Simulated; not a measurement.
# SiSnGe: the cost of one run

Program: an electronic-structure code. Level of theory: DFT PBE+D3(BJ), scalar-relativistic, plane waves, PAW. These are calculated values, not measurements.

9 further runs of the same task are left out: 9 set aside as unsound or not needed.

### 1 The structure to begin with

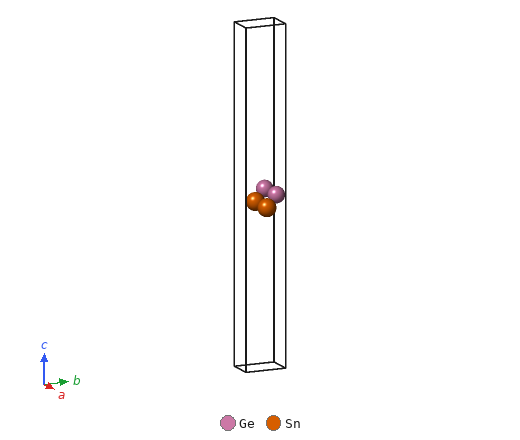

Start, viewed slightly off an axis; germanium pink, tin orange. 2×1×1 cells are drawn.

Structure file:

```cif
data_structure
_symmetry_space_group_name_H-M 'P3m1'
_symmetry_Int_Tables_number 156
_cell_length_a 4.3384
_cell_length_b 4.3384
_cell_length_c 28.0000
_cell_angle_alpha 90.000
_cell_angle_beta 90.000
_cell_angle_gamma 120.000
_cell_volume 456.40
loop_
_atom_site_label
_atom_site_type_symbol
_atom_site_symmetry_multiplicity
_atom_site_Wyckoff_symbol
_atom_site_fract_x
_atom_site_fract_y
_atom_site_fract_z
_atom_site_occupancy
Ge1 Ge 1 b 0.33333 0.66667 0.51388 1
Sn1 Sn 1 c 0.66667 0.33333 0.48612 1
```

This sheet was relaxed beforehand with the same method; its gap on the mesh is 0.21 eV.

### 3 The grid

Atoms count from 1 in the order of the input.

Si is moved over the surface cell; relaxed at each place: the height of the adsorbate's atoms; substrate rigid; the origin of the map has the adsorbate above Ge1.

The axes are (1) position of Si3 along the first surface vector, from above Ge1: 9 values from 0.000 to 0.889, periodic; (2) position of Si3 along the second surface vector, from above Ge1: 9 values from 0.000 to 0.889, periodic.

Relaxed at each point: the height of the adsorbate's atoms; substrate rigid. Points are written as (first, second).

The two vectors of the plane (Å): (4.338, 0.000, 0.000); (-2.169, 3.757, 0.000).

(The set-up runs are not shown.)

### 4 Grid point (4/9, 2/9) of the map's two axes

File input.yaml:

```yaml
crystal:
  lattice:
    - [4.3384063333, 0.0, 0.0]
    - [-2.1692031666, 3.7571700966, 0.0]
    - [0.0, 0.0, 16.2770937216]
  atoms:
    - { symbol: Ge, position: [0.3333333333, 0.6666666667, 0.2934856679] }
    - { symbol: Sn, position: [0.6666666667, 0.3333333333, 0.2457441155] }
    - { symbol: Si, position: [0.7777777778, 0.8888888889, 0.392696564], spin: 2.0 }
basis:
  ecutwfc: 420
kpoints:
  mp_grid: { grid: [6, 6, 1] }
hamiltonian:
  xc: pbe
  pseudopotentials: { kind: paw, paw: { folder: soft_1 } }
  dispersion: d3bj
scf:
  occupations: { method: gaussian, width: 0.05 }
output:
  forces: true
  eigenvalues: true
  populations: true
magnetization:
  spin_polarized: true
relax:
  adjacent_minimum: "off"
  f_tol: 0.025
  max_steps: 16
  constraints: [{ sites: [0, 1] }, { sites: [2], fix: xy }]
efield:
  axis: 3
  dipole_correction: true
  ramp_width: 0.04
```

Started as:

```console
$ dft run input.yaml --threads 1 --pin off --max-ram 3072MiB --backend cpu --events-out ev --progress --plain --runs-dir out
```

**Question.** How long does this run take on 1 thread of Intel Xeon Platinum 8259CL at 2.50GHz (Skylake/Cascade Lake), shared host, and how much memory does it need?

About 1.8 min, with a peak of 0.57 GiB.
